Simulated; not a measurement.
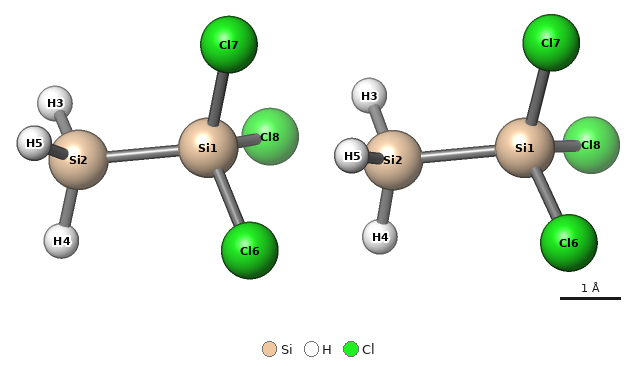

Two geometries of Si$_{2}$H$_{3}$Cl$_{3}$, drawn at one scale. One is the start of a relaxation, the other its converged end. A ball-and-stick model, seen at a tilt.

Theory: RKS LDA/STO-3G. Set-up: no spin polarisation; force threshold 0.02 eV/Å; at most 40 steps.

Question: Which one is relaxed?

Answer: The right one is the relaxed one. The run prepares the start of a later molecular dynamics calculation, from a guessed geometry. The largest moves after the best rigid fit, 0.21 Å, are those of H3, H4 and H5. By element the largest moves are H 0.21 Å, Cl 0.17 Å, Si 0.06 Å. Some distances before and after: Si1–Si2 2.220 → 2.260 Å, Si1–Cl6 2.130 → 2.098 Å, Si2–H3 1.460 → 1.449 Å. Among the angles between lasting bonds that change: Cl6–Si1–Cl7 109.5° → 107.0°, Si2–Si1–Cl6 109.4° → 111.8°. After 9 accepted moves (11 points after the start) the energy has fallen by 2.06 kcal/mol. The largest force component goes from 1.2 to 0.0058 eV/Å. The line search rejected the trial steps at points 6, 7 of the run, counted from 0. The forces were under the threshold at step 3 (counted from 0), but the run went on from there.

Limits of the set-up: STO-3G is a minimal basis, so the numbers are rough.

Timing: the LDA/STO-3G relaxation behind this (8 atoms in its input) took 18 s on one thread of Arm Neoverse V2, with a peak memory of 0.11 GiB. Launch command: `dft run input.yaml --threads 1 --pin off --max-ram 2048MiB --backend cpu --events-out ev --progress --plain --runs-dir out`. The host was shared with other jobs. The program was a development build.
